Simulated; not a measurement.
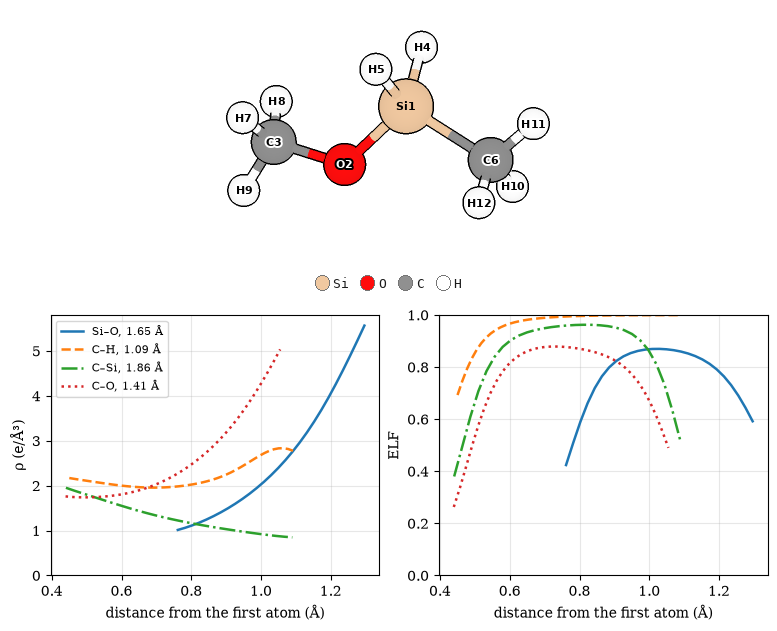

Figure. C₂H₈OSi. Electron density and ELF along straight lines between neighbouring atoms. The curves leave out the atomic cores. The structure is drawn too.

The reactant side of a reaction path; geometry: PBE0-D4/def2-TZVP.

All numbers below come from an electronic-structure code, RKS PBE0-D4/def2-TZVPP.

```xyz
12

Si   -0.4671    0.5072    0.1059
O     0.7102   -0.6414    0.0367
C     1.6446   -0.8282    1.0713
H    -1.3260    0.2779    1.3056
H     0.1532    1.8569    0.2578
C    -1.4530    0.3902   -1.4611
H     2.2462    0.0733    1.2387
H     1.1536   -1.0972    2.0142
H     2.3149   -1.6417    0.7877
H    -1.9074   -0.5980   -1.5597
H    -2.2519    1.1362   -1.4654
H    -0.8174    0.5648   -2.3318
```

What can be read from the curves?

Answer. Si–O (1.65 Å): the density is about 1.2 e/Å³ at the midpoint; the ELF peaks at about 0.85 between the atoms: a polar covalent bond.
C–H (1.09 Å): ρ at the midpoint is about 2.1 e/Å³; the ELF climbs to about 1 towards the hydrogen, as it does in any bond to H (an ordinary covalent bond to hydrogen).
C–Si (1.86 Å): the density is about 1 e/Å³ at the midpoint; the ELF peaks at about 0.95 between the atoms (localised, covalent bonding).
C–O (1.41 Å): the density is about 2 e/Å³ at the midpoint, with its minimum of 1.7 e/Å³ about 0.5 Å from C; the ELF peaks at about 0.90 between the atoms: a polar covalent bond.

Run time: the PBE0-D4/def2-TZVPP run behind this (12 atoms in its input) needed 2.4 s of wall time on 4 threads of Arm Neoverse V1. The command was `dft run in.yaml --threads 4 --pin off --events-out ev --progress --plain --max-ram 9574MiB`. The host was shared, and the program was a development build.
